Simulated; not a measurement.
# Relaxation around a Mg interstitial in BN

A Mg interstitial in BN, a crystal with space group F4̄3m: neutral, in a supercell of 129 atoms. The atoms were relaxed with r²SCAN.

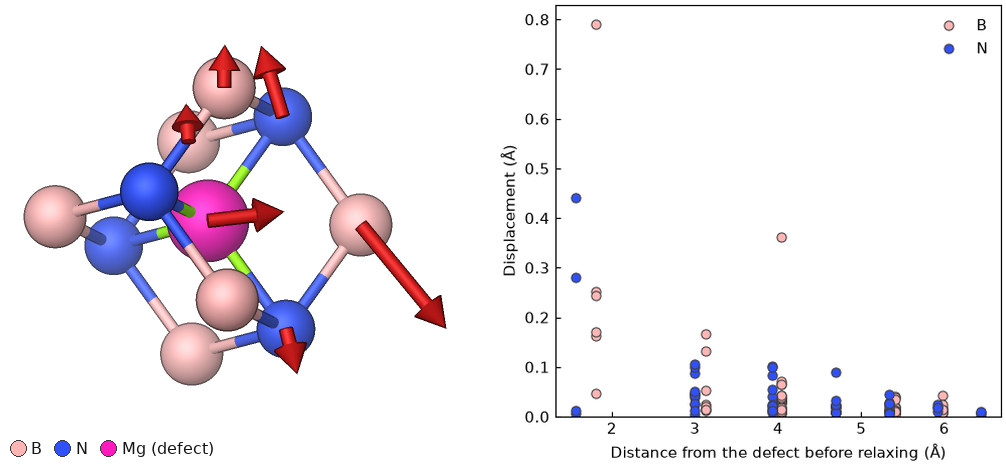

Left: the surroundings of the defect before relaxing, with arrows 2 times as long as the displacements. Right: how far each other atom moves.

The nearest neighbours of the Mg atom are four N. Their distance from it grows from 1.56 to 1.77 Å on average. They don't all do so alike: afterwards they lie between 1.67 and 1.87 Å away. One B from farther out comes as near as that, 1.97 Å away. Mg itself leaves the site's centre by 0.46 Å. The largest displacement of another atom is 0.79 Å; beyond 5.1 Å, half the shortest distance between a defect and its periodic image, no atom moves by more than 0.05 Å.

Run time: 12 min on 4 threads of Arm Neoverse V1, shared host (relaxation of atoms, r2SCAN, MgB64N64, 129 atoms, k-mesh 1×1×1, cutoff 500 eV).
